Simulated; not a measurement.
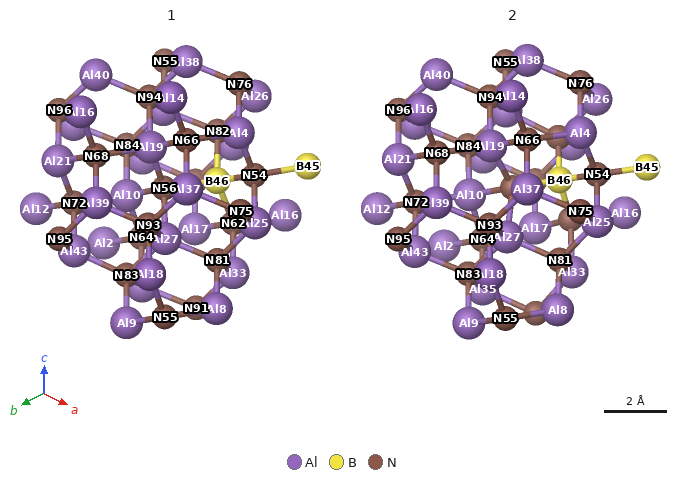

Two geometries of crystalline Al₄₄B₄N₄₈ (a generated structure, set up in P1), drawn at one scale. One is the start of a relaxation, the other its converged end. The picture is a ball-and-stick view of the atoms within 5.0 Å of the atom that moves most (axes of the cell of the calculation (origin shifted)), seen from a free direction.

These are results of DFT, PBEsol, PAW, plane waves, not measurements. Settings: plane-wave cutoff 420 eV; k-point mesh 1 × 1 × 1; mesh shifted by (0.5, 0.5, 0.5); no spin polarisation; cell relaxed at fixed alpha, beta, gamma; force threshold 0.03 eV/Å; at most 80 steps.

Q: Which one is relaxed?

A: Structure 2 is the relaxed one. An N atom moves most relative to the cell: 0.28 Å roughly along [3 −1 1]. By element the largest moves are N 0.28 Å, Al 0.15 Å, B 0.11 Å. The volume changes by +0.6 %, with a 9.187 → 9.175 Å (−0.1 %), b 10.608 → 10.649 Å (+0.4 %), c 9.827 → 9.856 Å (+0.3 %). Near-neighbour distances that change, for instance: B–N 1.896 → 1.629 Å, B–N 1.869 → 1.628 Å, B–N 1.863 → 1.670 Å, B–N 1.887 → 1.708 Å. Among the angles between lasting bonds that change: Al–N–Al 114.7° → 104.4°, N–Al–N 109.6° → 118.7°, Al–N–B 107.3° → 116.1°. The space group stays P1 (No. 1). After 5 accepted moves (7 points after the start) the energy has fallen by 7.757 eV per cell of the calculation. The largest force component goes from 3.5 to 0.0036 eV/Å. The pressure goes from 4.03 to 0.00 GPa. At 2 points the geometry stayed and the basis and grid were re-selected for the new cell (energy shift of 25.4 meV per cell of the calculation at most each time).

The run behind this (96 atoms in its input) needed 41 s (wall time) on 7 threads (processor not recorded). The program was a development build.
